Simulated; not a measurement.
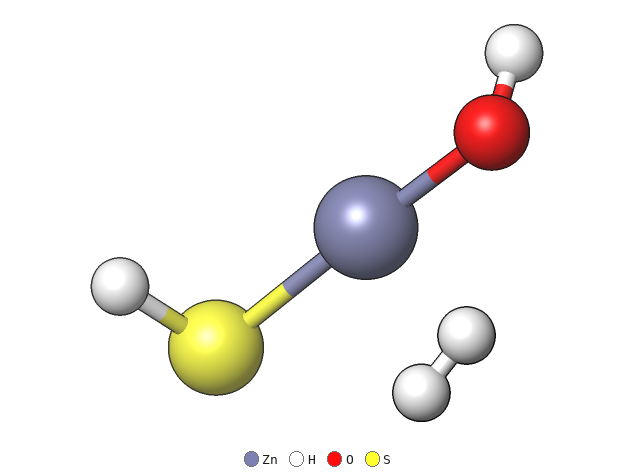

Rendered structure (ball-and-stick style).

Computed geometry: PBE0-D4/def2-TZVP optimisation.

Q: Which formula does it have?

A: H4OSZn, 7 atoms: 4 hydrogen, 1 oxygen, 1 sulfur and 1 zinc. Judged by distances it falls into 2 fragments: H2OSZn, H2.

Q: How many sets of symmetry-equivalent atoms are there?

A: 7: 1 Zn, 1 H, 1 O, 1 H, 1 S, 1 H, 1 H.

A run of the PBE0-D4/def2-TZVP calculation behind this (7 atoms in its input) needed 71 s (wall time) on 4 threads of Arm Neoverse V1. The host was shared, and the program was a development build.
